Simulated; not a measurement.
# Electron–phonon scattering in Cu2W in the AlB2 type

Wanted: the electron–phonon coupling λ, α²F(ω) and the phonon-limited resistivity of Cu2W in the AlB2 type, on meshes from cheap to dear.

Program: an electronic-structure code. Level of theory: DFT PBE, scalar-relativistic, plane waves, PAW; PAW set soft_1. Results are calculated unless marked as measured.

The structure was built from a prototype and need not be the compound's stable phase.

## 1. Set-up

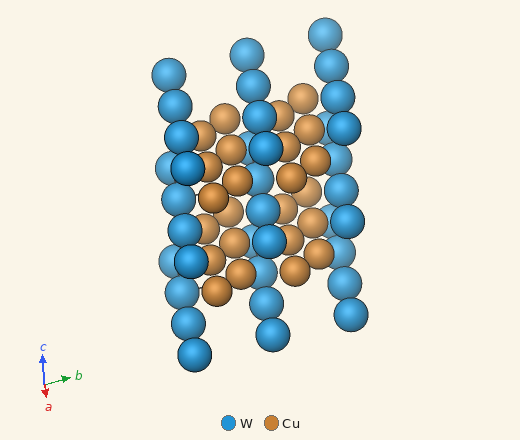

The cell as given, slightly off an axis (tungsten blue, copper orange). 3×2×2 cells are drawn. Some periodic images of atoms are drawn too.

## 2. Rough relaxation

Large forces or a large pressure at the start call for a first relaxation with loose thresholds.

The input, input.yaml:

```yaml
crystal:
  lattice:
    - [3.50934, 0.0, 0.0]
    - [-1.75467, 3.03917, 0.0]
    - [0.0, 0.0, 3.6848]
  atoms:
    - { symbol: W, position: [0.0, 0.0, 0.0] }
    - { symbol: Cu, position: [0.33333333, 0.66666667, 0.5] }
    - { symbol: Cu, position: [0.66666667, 0.33333333, 0.5] }
kpoints:
  mp_grid: { grid: [6, 6, 6] }
hamiltonian:
  xc: pbe
  pseudopotentials: { kind: paw, paw: { folder: soft_1 } }
scf:
  occupations: { method: gaussian, width: 0.1 }
output:
  forces: true
  stress: true
  eigenvalues: true
relax:
  adjacent_minimum: "off"
  f_tol: 0.05
  max_steps: 80
  cell: { stress_tol: 0.5 }
```

Run with:

```console
> dft run input.yaml --threads 4 --pin off --max-ram 12288MiB --backend cpu --events-out ev --progress --plain --runs-dir out
```

Numbers of over 12 decimals in the logs are rounded to 6 here.

What it wrote:

```text
The last accepted step is kept in <dir> (removed where the run ends without a failure and the disk answers)
Engine: dft, aarch64-unknown-linux-gnu
Pseudopotentials: kind: paw
Pseudopotential: W, paw, valence charge 14, recommended cutoff 420 eV (normal), soft_1/W.paw
Pseudopotential: Cu, paw, valence charge 19, recommended cutoff 420 eV (normal), soft_1/Cu.paw
Functional definition: PBE
  parameter kappa = 0.804
  parameter beta = 0.066725
  exchange = pbe_x(kappa = kappa, mu = beta*pi^2/3)
  correlation = pbe_c(beta = beta)
Crystal: 3 atoms, lattice volume = 39.300 Å³
Basis set: ecut = 420 eV, 775 PW (Γ), exchange–correlation on 48×48×50 points (8 copies of the dense FFT grid, shifted against one another)
Bands: 32, of which v1, the nominal top of the filled ones, is band 26 counted from 1 (25 counted from 0)
Symmetry: 24 space group operations
Space group: P6/mmm (ITA 191), of the structure as read, at distance tolerance 3.4e-5 Å
k-points: 28 of 216
Non-local potential: W, projectors of the file, l = 0: 3, l = 1: 2, l = 2: 2, l = 3: 1
Non-local potential: Cu, projectors of the file, l = 0: 3, l = 1: 2, l = 2: 3, l = 3: 1
PAW form: soft (Blöchl's): semilocal exchange-correlation on the pseudo side does not see the compensation charge
PAW one-centre angular grid: W, 590 points (default); XC on 64 Gauss nodes
PAW one-centre angular grid: Cu, 590 points (default); XC on 64 Gauss nodes
Initial density: superposition of atomic densities (chi_scale 0.1, normalization cell, long waves kept (reshape's long-wave potential 0.00 eV rms))
Initial wavefunctions: pseudopotential atomic-orbital guess
Functional: x = pbe(κ = 0.804, μ = 0.219515), c = pbe(β = 0.066725)
SCF iter   1: F=—  HF=-23633.670765 eV  |F-HF|=—  |Δ(HF+E_count)|=         —  Δρ=1.47e-1  dr2=5.96e0  ethr=3.10e-3  ⟨swp⟩=4.3  Hψ=2895  notcnv=0
preconditioner: auto → Kerker (q_TF=auto, 2.859 Å⁻¹)  [metal: Δε(μ)=0.082 eV  Ē_g=7.823 eV  σ=0.100 eV  W_gap=0.38  n_scr=20 (ndim 8)  ℏωp=31.3 eV  f_vac=0.000  D(μ)=2.68/eV (n_scr^D=22)]
SCF iter   2: F=—  HF=-23632.576692 eV  |F-HF|=—  |Δ(HF+E_count)|=    1.09e0  Δρ=5.06e-2  dr2=1.32e0  ethr=3.10e-3  ⟨swp⟩=2.0  Hψ=1621  notcnv=0  defer=36
SCF iter   3: F=—  HF=-23632.248624 eV  |F-HF|=—  |Δ(HF+E_count)|=   3.28e-1  Δρ=3.72e-2  dr2=3.99e-1  ethr=2.54e-3  ⟨swp⟩=2.1  Hψ=1178  notcnv=0  defer=37
SCF iter   4: F=—  HF=-23632.141881 eV  |F-HF|=—  |Δ(HF+E_count)|=   1.07e-1  Δρ=5.95e-3  dr2=9.66e-3  ethr=7.68e-4  ⟨swp⟩=2.2  Hψ=1461  notcnv=0  defer=37
SCF iter   5: F=—  HF=-23632.149899 eV  |F-HF|=—  |Δ(HF+E_count)|=   8.02e-3  Δρ=4.77e-3  dr2=9.32e-3  ethr=1.86e-5  ⟨swp⟩=2.0  Hψ=1351  notcnv=0  defer=37
SCF iter   6: F=—  HF=-23632.149187 eV  |F-HF|=—  |Δ(HF+E_count)|=   7.12e-4  Δρ=1.12e-3  dr2=4.97e-4  ethr=1.79e-5  ⟨swp⟩=1.5  Hψ=890  notcnv=0  defer=37
SCF iter   7: F=—  HF=-23632.149135 eV  |F-HF|=—  |Δ(HF+E_count)|=   5.17e-5  Δρ=2.55e-4  dr2=2.67e-5  ethr=9.56e-7  ⟨swp⟩=2.0  Hψ=1190  notcnv=0  defer=37
SCF iter   8: F=—  HF=-23632.149130 eV  |F-HF|=—  |Δ(HF+E_count)|=   5.76e-6  Δρ=5.36e-5  dr2=1.42e-6  ethr=5.13e-8  ⟨swp⟩=2.0  Hψ=1210  notcnv=0  defer=37
SCF iter   9: F=-23632.149129 eV  HF=-23632.149129 eV  |F-HF|=6.80e-8  |Δ(HF+E_count)|=   2.81e-7  Δρ=1.23e-5  dr2=7.87e-8  ethr=1.92e-10  ⟨swp⟩=7.9  Hψ=3940  notcnv=0
SCF 1 converged in 9 iterations: F = -23632.149129 eV  dr2 = 7.87e-8
  greatest PAW one-centre occupation: 0.999 electrons in one spin orbital (limit 2), on the Cu atom at site 2 (counted from 0), in its partial waves of l = 0
relax step   1: F+E_penalty+E_count = -23632.14912926 eV  Δ(F+E_penalty+E_count) = +0.000e0 eV  max|allowed force component| = 2.591e-16 eV/Å  Δτ_max = 0.0000 Å  P = +25.722 GPa  Ω = 39.300 Å³  (9 SCF iters, dr2 threshold 1.00e-7 eV, accepted)
Crystal: 3 atoms, lattice volume = 41.818 Å³
Basis set: ecut = 420 eV, 827 PW (Γ), exchange–correlation on 48×48×50 points (8 copies of the dense FFT grid, shifted against one another)
Initial density: handed on by an earlier stage of this run
Initial wavefunctions: those handed on with the density
iter 1 solved again at ethr=2.69e-5 eV; its pass at ethr=3.10e-3 eV (dr2=1.40e-2 eV) is discarded
SCF iter   1: F=—  HF=-23632.996983 eV  |F-HF|=—  |Δ(HF+E_count)|=         —  Δρ=7.05e-3  dr2=1.41e-2  ethr=2.69e-5  ⟨swp⟩=1.5  Hψ=4555  notcnv=0
preconditioner: auto → Kerker (q_TF=auto, 2.829 Å⁻¹)  [metal: Δε(μ)=0.030 eV  Ē_g=7.337 eV  σ=0.100 eV  W_gap=0.17  n_scr=20 (ndim 8)  ℏωp=30.4 eV  f_vac=0.000  D(μ)=3.49/eV (n_scr^D=40)]
SCF iter   2: F=—  HF=-23632.997280 eV  |F-HF|=—  |Δ(HF+E_count)|=   2.96e-4  Δρ=3.75e-3  dr2=3.98e-3  ethr=2.69e-5  ⟨swp⟩=1.9  Hψ=1070  notcnv=0
SCF iter   3: F=—  HF=-23632.998322 eV  |F-HF|=—  |Δ(HF+E_count)|=   1.04e-3  Δρ=1.16e-3  dr2=5.59e-4  ethr=7.65e-6  ⟨swp⟩=2.0  Hψ=1280  notcnv=0
SCF iter   4: F=—  HF=-23632.998338 eV  |F-HF|=—  |Δ(HF+E_count)|=   1.65e-5  Δρ=1.68e-3  dr2=8.58e-4  ethr=1.08e-6  ⟨swp⟩=2.0  Hψ=1555  notcnv=0
SCF iter   5: F=—  HF=-23632.998219 eV  |F-HF|=—  |Δ(HF+E_count)|=   1.19e-4  Δρ=1.30e-4  dr2=7.14e-6  ethr=1.08e-6  ⟨swp⟩=2.0  Hψ=1173  notcnv=0
SCF iter   6: F=—  HF=-23632.998207 eV  |F-HF|=—  |Δ(HF+E_count)|=   1.16e-5  Δρ=3.69e-5  dr2=6.10e-7  ethr=1.37e-8  ⟨swp⟩=2.2  Hψ=1508  notcnv=0
SCF iter   7: F=-23632.998207 eV  HF=-23632.998207 eV  |F-HF|=3.74e-8  |Δ(HF+E_count)|=   6.53e-8  Δρ=8.66e-6  dr2=5.06e-8  ethr=5.77e-10  ⟨swp⟩=4.5  Hψ=3000  notcnv=0
SCF 2 converged in 7 iterations: F = -23632.998207 eV  dr2 = 5.06e-8
relax step   2: F+E_penalty+E_count = -23632.99820713 eV  Δ(F+E_penalty+E_count) = -8.491e-1 eV  max|allowed force component| = 1.480e-16 eV/Å  Δτ_max = 0.0000 Å  P = +5.144 GPa  Ω = 41.818 Å³  energy of the carried Pulay correction = -2.315e-3 eV  (7 SCF iters, dr2 threshold 3.00e-7 eV, accepted)
Crystal: 3 atoms, lattice volume = 41.766 Å³
iter 1 solved again at ethr=1.01e-4 eV; its pass at ethr=3.10e-3 eV (dr2=5.24e-2 eV) is discarded
SCF iter   1: F=—  HF=-23633.518555 eV  |F-HF|=—  |Δ(HF+E_count)|=         —  Δρ=1.30e-2  dr2=5.12e-2  ethr=1.01e-4  ⟨swp⟩=1.1  Hψ=4056  notcnv=0
preconditioner: auto → Kerker (q_TF=auto, 2.830 Å⁻¹)  [metal: Δε(μ)=0.035 eV  Ē_g=7.293 eV  σ=0.100 eV  W_gap=0.20  n_scr=20 (ndim 8)  ℏωp=30.4 eV  f_vac=0.000  D(μ)=2.02/eV (n_scr^D=20)]
SCF iter   2: F=—  HF=-23633.514185 eV  |F-HF|=—  |Δ(HF+E_count)|=   4.37e-3  Δρ=4.99e-3  dr2=8.42e-3  ethr=9.85e-5  ⟨swp⟩=2.0  Hψ=1142  notcnv=0
SCF iter   3: F=—  HF=-23633.513231 eV  |F-HF|=—  |Δ(HF+E_count)|=   9.53e-4  Δρ=2.97e-3  dr2=3.69e-3  ethr=1.62e-5  ⟨swp⟩=1.3  Hψ=1021  notcnv=0
[...]
relax step   4: F+E_penalty+E_count = -23633.97465857 eV  Δ(F+E_penalty+E_count) = -4.618e-1 eV  max|allowed force component| = 1.619e-16 eV/Å  Δτ_max = 0.0000 Å  P = -0.310 GPa  Ω = 41.235 Å³  energy of the carried Pulay correction = -2.344e-3 eV  (7 SCF iters, dr2 threshold 3.00e-7 eV, accepted)
relax step   5: F+E_penalty+E_count = -23634.39793107 eV  Δ(F+E_penalty+E_count) = -4.233e-1 eV  max|allowed force component| = 5.551e-17 eV/Å  Δτ_max = 0.0000 Å  P = +0.571 GPa  Ω = 40.328 Å³  energy of the carried Pulay correction = -1.833e-3 eV  (7 SCF iters, dr2 threshold 3.00e-7 eV, accepted)
relax step   6: F+E_penalty+E_count = -23634.78874740 eV  Δ(F+E_penalty+E_count) = -3.908e-1 eV  max|allowed force component| = 1.272e-16 eV/Å  Δτ_max = 0.0000 Å  P = +2.596 GPa  Ω = 39.292 Å³  energy of the carried Pulay correction = -1.193e-3 eV  (7 SCF iters, dr2 threshold 3.00e-7 eV, accepted)
relax step   7: F+E_penalty+E_count = -23635.05068856 eV  Δ(F+E_penalty+E_count) = -2.619e-1 eV  max|allowed force component| = 3.007e-17 eV/Å  Δτ_max = 0.0000 Å  P = +4.475 GPa  Ω = 38.408 Å³  energy of the carried Pulay correction = -6.697e-4 eV  (6 SCF iters, dr2 threshold 3.00e-7 eV, accepted)
relax step   8: F+E_penalty+E_count = -23635.06485939 eV  Δ(F+E_penalty+E_count) = -1.417e-2 eV  max|allowed force component| = 1.041e-17 eV/Å  Δτ_max = 0.0000 Å  P = -9.475 GPa  Ω = 40.199 Å³  energy of the carried Pulay correction = -2.429e-3 eV  (6 SCF iters, dr2 threshold 3.00e-7 eV, accepted)
relax step   9: F+E_penalty+E_count = -23635.11760441 eV  Δ(F+E_penalty+E_count) = -5.275e-2 eV  max|allowed force component| = 1.677e-17 eV/Å  Δτ_max = 0.0000 Å  P = +2.581 GPa  Ω = 38.354 Å³  energy of the carried Pulay correction = -8.067e-4 eV  (6 SCF iters, dr2 threshold 3.00e-7 eV, accepted)
relax step  10: F+E_penalty+E_count = -23635.12187166 eV  Δ(F+E_penalty+E_count) = -4.267e-3 eV  max|allowed force component| = 9.252e-18 eV/Å  Δτ_max = 0.0000 Å  P = -0.258 GPa  Ω = 38.808 Å³  energy of the carried Pulay correction = -1.173e-3 eV  (6 SCF iters, dr2 threshold 3.00e-7 eV, accepted)
relax step  11: F+E_penalty+E_count = -23635.12216620 eV  Δ(F+E_penalty+E_count) = -2.945e-4 eV  max|allowed force component| = 5.782e-18 eV/Å  Δτ_max = 0.0000 Å  P = +0.001 GPa  Ω = 38.757 Å³  energy of the carried Pulay correction = -1.138e-3 eV  (6 SCF iters, dr2 threshold 3.00e-7 eV, accepted)
relax step  12: F+E_penalty+E_count = -23635.24239178 eV  Δ(F+E_penalty+E_count) = -1.202e-1 eV  max|allowed force component| = 9.637e-18 eV/Å  Δτ_max = 0.0000 Å  P = +4.411 GPa  Ω = 38.757 Å³  stress off target by 6.57e0 GPa  SCF on the basis re-selected at this cell (its energy is not comparable with the rows above)  (6 SCF iters)
relax step  13: F+E_penalty+E_count = -23635.26429610 eV  Δ(F+E_penalty+E_count) = -2.190e-2 eV  max|allowed force component| = 6.939e-18 eV/Å  Δτ_max = 0.0000 Å  P = +1.333 GPa  Ω = 39.353 Å³  energy of the carried Pulay correction = -3.637e-4 eV  (6 SCF iters, dr2 threshold 3.00e-7 eV, accepted)
relax step  14: F+E_penalty+E_count = -23635.26778636 eV  Δ(F+E_penalty+E_count) = -3.490e-3 eV  max|allowed force component| = 1.349e-17 eV/Å  Δτ_max = 0.0000 Å  P = +0.088 GPa  Ω = 39.618 Å³  energy of the carried Pulay correction = -5.238e-4 eV  (6 SCF iters, dr2 threshold 3.00e-7 eV, accepted)
iter 1 solved again at ethr=5.77e-8 eV; its pass at ethr=3.10e-3 eV (dr2=3.00e-5 eV) is discarded
SCF iter   1: F=—  HF=-23635.265938 eV  |F-HF|=—  |Δ(HF+E_count)|=         —  Δρ=1.66e-3  dr2=2.31e-5  ethr=5.77e-8  ⟨swp⟩=3.0  Hψ=5293  notcnv=0
preconditioner: auto → none  [metal: Δε(μ)=0.028 eV  Ē_g=7.908 eV  σ=0.100 eV  W_gap=0.16  n_scr=8 (ndim 8)  ℏωp=31.2 eV  f_vac=0.000  D(μ)=2.00/eV (n_scr^D=26)]
SCF iter   2: F=—  HF=-23635.267779 eV  |F-HF|=—  |Δ(HF+E_count)|=   1.84e-3  Δρ=8.29e-4  dr2=5.73e-6  ethr=4.43e-8  ⟨swp⟩=1.0  Hψ=896  notcnv=0
SCF iter   3: F=—  HF=-23635.268342 eV  |F-HF|=—  |Δ(HF+E_count)|=   5.63e-4  Δρ=1.97e-5  dr2=6.80e-8  ethr=1.10e-8  ⟨swp⟩=1.0  Hψ=896  notcnv=0
SCF iter   4: F=—  HF=-23635.268345 eV  |F-HF|=—  |Δ(HF+E_count)|=   3.57e-6  Δρ=4.35e-6  dr2=2.44e-9  ethr=1.31e-10  ⟨swp⟩=2.1  Hψ=1302  notcnv=0
iter 5 did not close the SCF: its close was put off for the readings that it lacked (scf_convergence_deferred on its scf_iter line)
SCF iter   5: F=-23635.268345 eV  HF=-23635.268345 eV  |F-HF|=5.82e-11  |Δ(HF+E_count)|=   8.14e-9  Δρ=1.18e-6  dr2=3.22e-10  ethr=4.69e-12  ⟨swp⟩=2.1  Hψ=1342  notcnv=0
SCF iter   6: F=-23635.268345 eV  HF=-23635.268345 eV  |F-HF|=0.00e0  |Δ(HF+E_count)|=  9.09e-11  Δρ=1.52e-7  dr2=4.06e-12  ethr=1.00e-12  ⟨swp⟩=2.0  Hψ=2682  notcnv=0
SCF 15 converged in 6 iterations: F = -23635.268345 eV  dr2 = 4.06e-12
relax step  15: F+E_penalty+E_count = -23635.26834511 eV  Δ(F+E_penalty+E_count) = -5.587e-4 eV  max|allowed force component| = 9.252e-18 eV/Å  Δτ_max = 0.0000 Å  P = +0.083 GPa  Ω = 39.618 Å³  stress off target by 2.43e-1 GPa  SCF on the basis re-selected at this cell (its energy is not comparable with the rows above)  (6 SCF iters)
basis re-selected at this cell: Δ(F+E_penalty+E_count) = -5.587e-4 eV, ΔP = -0.004 GPa vs the last step (what re-selecting the basis moved, of the pressure what is left beyond the Pulay correction that the steps carried, after the strain that the cell walked since its last selection, with what the two solves' SCF thresholds leave and, on support functions, any second-order correction that the steps lacked; it is no m [...]
SCF converged after 6 iterations
Free energy (F): -23635.268345 eV
Harris-Foulkes:  -23635.268345 eV  (|F-HF|=0.00e0)
Internal energy: -23635.258356 eV  (E = F + TS)
E sigma→0 (E₀):  -23635.263350 eV
Entropy (-TS):   -0.009989 eV (-3.330 meV/atom)
Fermi energy:    19.109372 eV
--- Per-component energies (eV) ---
  E_band       = -793.482117
  E_kinetic    = 945.433739
  E_local      = -10043.416790  (includes V_loc(G=0)·N_el)
  E_nonlocal   = 1742.452090
  E_hartree    = 4300.233357
  E_xc         = -406.535750
  E_vxc        = -410.713044  (∫ρ·V_xc dr)
  E_paw        = -12198.264618  (= ΣΔE_a)
  E_vpaw       = -1627.706841  (= ΣTr[D̂ρ^β])
  E_aug_tail   = 0.002020  (compensation charges beyond the density's cutoff)
  E_ewald      = -7975.162403
  E_smearing   = -0.009989  (= −TS)
  E_closure    = 0.000000  (closes the sum)
  Σ components = -23635.268345   (vs F -23635.268345, Δ=0.00e0)
--- Forces (eV/Å), atoms counted from 1 ---
  atom   1  W     -0.00000000     0.00000000     0.00000000
  atom   2  Cu     0.00000000    -0.00000000     0.00000000
  atom   3  Cu    -0.00000000     0.00000000    -0.00000000
  max |Σ_I F_I| component: 2.89e-19 eV/Å
--- Stress (GPa, compression-positive) ---
        0.243277       0.000000       0.000000
        0.000000       0.243277      -0.000000
        0.000000      -0.000000      -0.236710
  P = ⅓ Tr σ = 0.0833 GPa (0.833 kbar)
--- Band table (eV; the first three rows and the last of 28) ---
  k-point 0: bands = [... 22 lower, 16.2735, 16.2735, 16.4137, 16.4137, 22.2916, 22.2916, 23.1224, 23.9301, ... 2 higher]
  k-point 1: bands = [... 22 lower, 16.0945, 17.0294, 17.4787, 17.4787, 20.2165, 20.2165, 23.4118, 26.1694, ... 2 higher]
  k-point 2: bands = [... 22 lower, 16.3714, 18.6202, 18.6202, 19.1765, 19.1765, 19.6062, 24.3577, 24.8392, ... 2 higher]
  k-point 27: bands = [... 22 lower, 17.2961, 17.2961, 17.8734, 17.8734, 20.4133, 21.2193, 22.8153, 22.8153, ... 2 higher]
--- Relaxed structure (13 steps of the walk, 13 accepted, 2 SCFs on fresh bases) ---
  F+E_penalty+E_count = -23635.26834511 eV   max|allowed force component| = 9.252e-18 eV/Å   (the final SCF, on the basis selected at the relaxed cell)
  cell:  # Å, volume = 39.6178 Å³
    - [4.236980, 0, 6.564315216708335e-18]
    - [-2.118490, 3.669332, -3.2821576083541704e-18]
    - [6.892526491085581e-18, 0, 2.548280]
  atoms:
    - { symbol: W, position: [0, 0, 0] }
    - { symbol: Cu, position: [0.333333, 0.666667, 0.500000] }
    - { symbol: Cu, position: [0.666667, 0.333333, 0.500000] }
```

Run time: 12 s. Hardware: 4 threads of Arm Neoverse V1, shared host; peak memory 0.36 GiB; 40 s of CPU time.

Relaxation path:

| step | energy less that of the first step (eV) | largest force component (eV/Å) | pressure (GPa) | volume (Å³) |
| --- | --- | --- | --- | --- |
| 1 | 0.0000 | 0.0000 | 25.72 | 39.30 |
| 2 | -0.8491 | 0.0000 | 5.14 | 41.82 |
| 3 | -1.3637 | 0.0000 | 0.96 | 41.77 |
| 4 | -1.8255 | 0.0000 | -0.31 | 41.23 |
| 5 | -2.2488 | 0.0000 | 0.57 | 40.33 |
| 6 | -2.6396 | 0.0000 | 2.60 | 39.29 |
| 7 | -2.9016 | 0.0000 | 4.47 | 38.41 |
| 8 | -2.9157 | 0.0000 | -9.47 | 40.20 |
| 9 | -2.9685 | 0.0000 | 2.58 | 38.35 |
| 10 | -2.9727 | 0.0000 | -0.26 | 38.81 |
| 11 | -2.9730 | 0.0000 | 0.00 | 38.76 |
| 12* | -3.0933 | 0.0000 | 4.41 | 38.76 |
| 13 | -3.1152 | 0.0000 | 1.33 | 39.35 |
| 14 | -3.1187 | 0.0000 | 0.09 | 39.62 |
| 15* | -3.1192 | 0.0000 | 0.08 | 39.62 |

Relaxation steps marked * repeat the geometry before them on a plane-wave basis chosen anew for their cell, so energy and pressure can jump there.

Forces are held to the 24 operations that the run works with; a distortion that breaks them can't arise in this run.

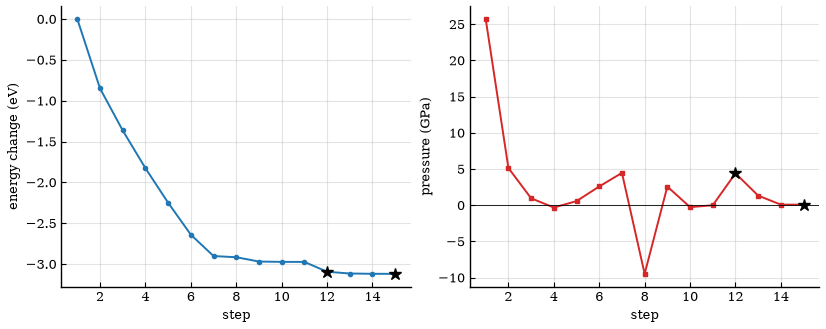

Energy and pressure along the relaxation. Stars mark steps on a basis chosen anew.

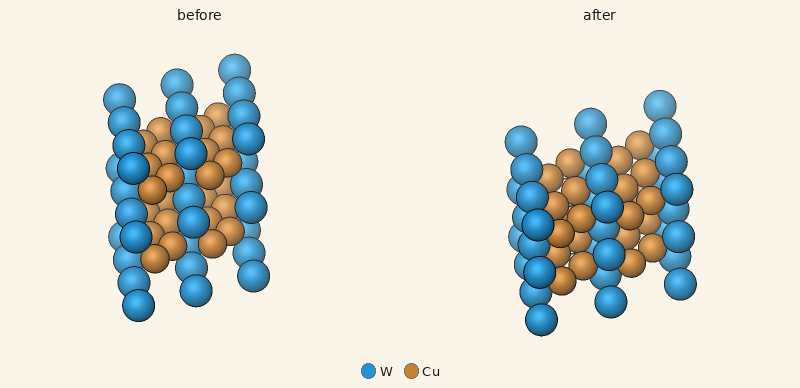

Before and after, at one scale.

| cell as run | before | after | change |
| --- | --- | --- | --- |
| a (Å) | 3.509 | 4.237 | +20.7 % |
| b (Å) | 3.509 | 4.237 | +20.7 % |
| c (Å) | 3.685 | 2.548 | -30.8 % |
| volume (Å³/atom) | 13.10 | 13.21 | +0.8 % |

Final coordinates:

```cif
data_structure
_symmetry_space_group_name_H-M 'P 1'
_symmetry_Int_Tables_number 1
_cell_length_a 4.2370
_cell_length_b 4.2370
_cell_length_c 2.5483
_cell_angle_alpha 90.000
_cell_angle_beta 90.000
_cell_angle_gamma 120.000
_cell_volume 39.62
loop_
_atom_site_label
_atom_site_type_symbol
_atom_site_fract_x
_atom_site_fract_y
_atom_site_fract_z
_atom_site_occupancy
W1 W 0.00000 0.00000 0.00000 1
Cu2 Cu 0.33333 0.66667 0.50000 1
Cu3 Cu 0.66667 0.33333 0.50000 1
```

Numbers from this step:

- pressure: 0.08328 GPa
- volume per atom: 13.21 Å³/atom
- metallic on mesh: yes
- gap on the k-mesh: 0 eV

The largest force is now zero by symmetry and the largest stress component 0.24 GPa.

(Part 1 of 4 ends here.)

[Logs are printed without paths, hosts, clocks, repeated set-up lines and the standing remarks that a program may print on its own settings, such as how far it seeks lower states.]

[Hosts, paths, dates, database ids (printed as entryN), source tags and the programs' standing remarks are cut or masked in the printed files.]
